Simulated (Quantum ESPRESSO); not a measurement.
# Energy and gap at +3 % biaxial strain: 1T-NiS2, 1 layer

**Set-up.** Quantum ESPRESSO 7.5 driven by ASE, PBE, GBRV ultrasoft, ESM (bc1); atomic heights clamped; cell area 9.699 Å² at zero strain.

| strain (%) | energy (meV a cell) | gap on the mesh (eV) |
| --- | --- | --- |
| −3 | 93.88 | 0.407 |
| −1.5 | 23.62 | 0.522 |
| 0 | 0.00 | 0.620 |
| +1.5 | 18.26 | 0.665 |

To predict: What are energy and gap at +3 %, and how stiff is the sheet?

By hand: About zero, E'' = (23.62 + 18.26 − 2 × 0.00)/1.5² = 18.61 meV per %² and E' = (18.26 − 23.62)/3 = −1.79 meV per %. With E = A K ε², where K = (C11 + C22)/2 + C12 (C11 + C12 for a hexagonal sheet), K = 18.61 × 10/(2 × 9.699) × 16.02 = 154 N/m. The parabola gives E(+3 %) = 0.00 + 3 × (−1.79) + 4.5 × 18.61 = 78.4 meV. Continuing the last slope, the gap is 2 × 0.665 − 0.620 = 0.710 eV.

**Check.** E = 73.4 meV and the gap 0.690 eV. The parabola misses by +5.0 meV, too high, since bonds soften under tension. The gap's line misses by +0.020 eV.

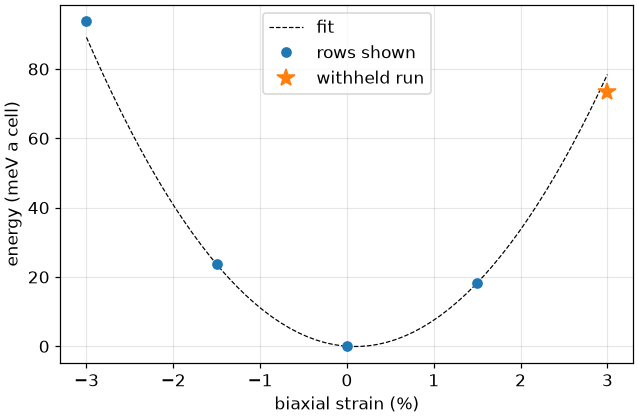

The rows shown, the fit and the withheld run.

**Limits.** Clamped heights stiffen sheets with several planes. Semilocal gap, no spin-orbit coupling.

Run time: 3.4 min on 4 MPI ranks of Arm Neoverse V1, shared host (Quantum ESPRESSO, whole script of 5 runs, PBE, NiS2, k-mesh 12×12×1, cutoff 40 Ry).
